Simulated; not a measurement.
# Where C sits on Ni(111)

C atoms on one face of a Ni(111) slab of four planes, one for every four atoms of the outermost plane. The atoms were relaxed with PBE. Deeper planes are drawn paler.

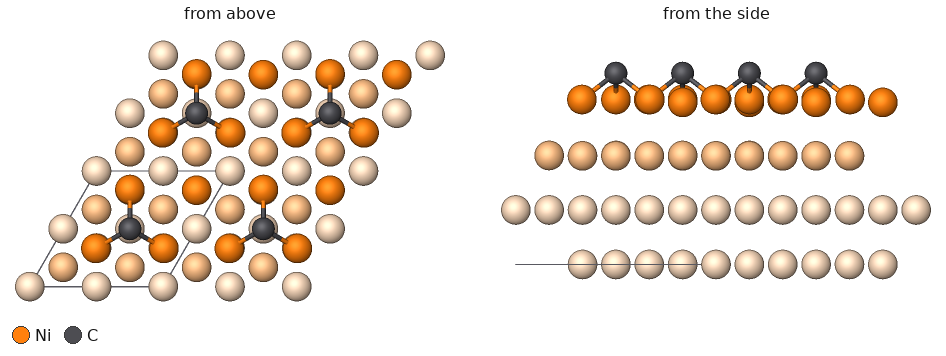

Each C sits in a hollow between three atoms, 1.01 Å above the outermost plane of Ni, with C–Ni distances of 1.76 Å. No atom of the second plane lies below it, which makes it the fcc hollow. Whether another site would be lower in energy isn't told by this run.

Measured cost: 7.7 min on 4 threads of Arm Neoverse V1, shared host (relaxation of atoms and DOS, PBE, spin-polarised, Ni16C, 17 atoms, k-mesh 6×6×1, cutoff 420 eV).
